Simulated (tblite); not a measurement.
## C5H12Si (charge +1): frequency calculation

C5H12Si, charge +1, multiplicity 2, computed with GFN2-xTB harmonic vibrations, gas phase (tblite 0.8.0).

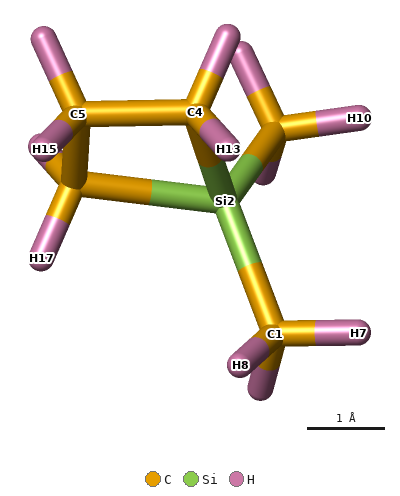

The structure as given in the input (stick view, seen at a tilt; atoms are numbered from 1 in the order of the input). Bond lengths as drawn: C–C 1.52 Å, C–H 1.08 to 1.09 Å and C–Si 1.89 to 2.01 Å.

### Key numbers

```tsv
quantity	value
outcome	converged
total energy	−491.1484 eV
zero-point energy	95.5570 kcal/mol
hardware	1 CPU thread, shared host
wall time	0.65 s
peak memory	0.41 GiB
```

### Input
```
{"job": {"kind": "ir", "xc": "GFN2-xTB", "basis": "xTB"}, "charge": 1, "multiplicity": 2}
C     -1.206365    -1.126075    -1.521841
Si    -0.570026    -0.176522    -0.019937
C     -1.717816     0.212575     1.427268
C      0.739305     1.282018    -0.447070
C      2.015538     0.632862     0.058111
C      1.311627    -0.635164     0.506493
H     -2.049145    -0.614481    -1.982797
H     -0.442538    -1.256225    -2.288025
H     -1.558403    -2.116857    -1.240773
H     -2.574190     0.800670     1.102885
H     -2.116272    -0.698046     1.870531
H     -1.220143     0.771245     2.219521
H      0.719442     1.442513    -1.519006
H      0.444059     2.164887     0.108564
H      2.752306     0.463415    -0.721067
H      2.484511     1.178492     0.871175
H      1.603617    -1.520671    -0.046720
H      1.325194    -0.793068     1.578971
```

The first line tells a small driver script what to run in tblite; the rest is the geometry in Å.

Launch command:
```bash
OMP_NUM_THREADS=1 python <driver script> task.json out
```

### Output
```
mode    cm-1     km/mol
  1      63.1      0.25
  2      75.3      0.00
  3      94.5      0.03
  4     110.7      0.00
  5     123.3      0.04
  6     153.3      5.17
  7     180.5      5.73
  8     340.2      5.96
  9     417.1     12.63
 10     590.4      0.01
 11     614.8      7.19
 12     695.7     10.97
 13     727.6     35.16
 14     764.9      0.01
 15     773.1     12.40
 16     779.4      0.16
 17     841.3    101.09
 18     856.1    175.07
 19     882.5     93.00
 20     958.1    163.42
 21     964.6      0.07
 22    1039.3     22.60
 23    1082.9      6.13
 24    1140.0     53.38
 25    1162.9      1.62
 26    1182.2      0.00
 27    1255.7      1.55
 28    1358.3      0.27
 29    1359.6     75.94
 30    1363.9     28.86
 31    1369.3     24.43
 32    1413.1      0.01
 33    1419.5     17.28
 34    1424.0      0.81
 35    1429.9     16.23
 36    1479.1      3.87
 37    3003.3     15.00
 38    3009.7      2.23
 39    3012.4      7.67
 40    3021.2      0.12
 41    3022.2     11.42
 42    3023.3     19.97
 43    3024.5      2.70
 44    3030.8      5.01
 45    3040.8      0.49
 46    3048.6      0.01
 47    3058.5      4.47
 48    3061.7      4.49
ZPE 399.811  H(298)-E 427.848  G(298)-E 309.297 kJ/mol  S 397.62 J/(mol K)
```

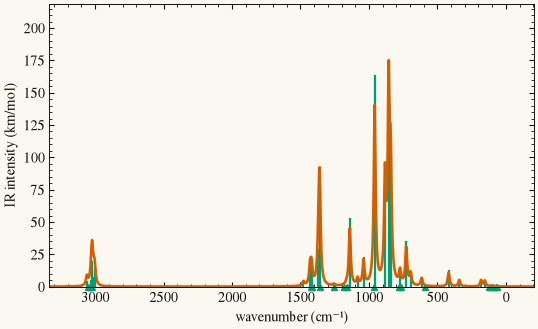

Harmonic infrared spectrum, unscaled: sticks (degenerate modes added up, dark ones marked on the axis) with a Lorentzian envelope of 16 cm⁻¹ full width, scaled to the tallest stick. 48 modes from 63 to 3062 cm⁻¹, none imaginary. The strongest line is at 856 cm⁻¹ (175 km/mol).

Hardware used: one thread of Arm Neoverse V1. The machine was shared with other jobs.
